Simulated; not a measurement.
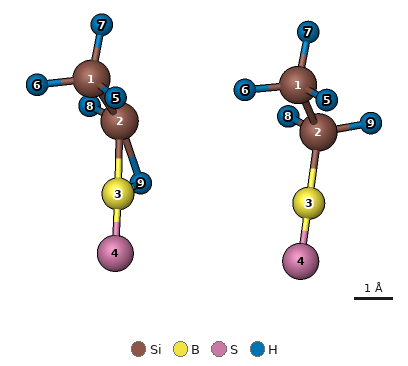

Two geometries of BSi2H5S, drawn at one scale. One is the start of a relaxation, the other its converged end. The picture is a ball-and-stick view, seen from a free direction.

Computed with RKS PBE/STO-3G. Set-up: no spin polarisation; force threshold 0.02 eV/Å; at most 50 steps.

### Which geometry has the lower energy?

The right one is the relaxed one. The run was meant to prepare an end point of a later path (hydrogen shift) calculation, from a guessed geometry; whether the relaxed structure still is that end point isn't judged here. H9 moves most after the best rigid fit: 1.78 Å. By element the largest moves are H 1.78 Å, S 0.55 Å, B 0.44 Å, Si 0.33 Å. Among the contacts that change: B3–H9 1.170 → 2.773 Å, Si2–H9 1.905 → 1.459 Å, Si1–Si2 2.323 → 2.260 Å, B3–S4 1.602 → 1.581 Å. Bonds break: B3–H9 (1.17 → 2.77 Å). Among the angles between lasting bonds that change: Si2–B3–S4 176.7° → 179.5°. Over 13 geometry steps the energy falls by 96.7 kcal/mol. The largest force component goes from 3.6 to 0.0024 eV/Å. The run took 24 s on 1 thread of Arm Neoverse V2, with other jobs on the host, peak memory 0.12 GiB.

Limits of the set-up: STO-3G is a minimal basis, so the numbers are rough.
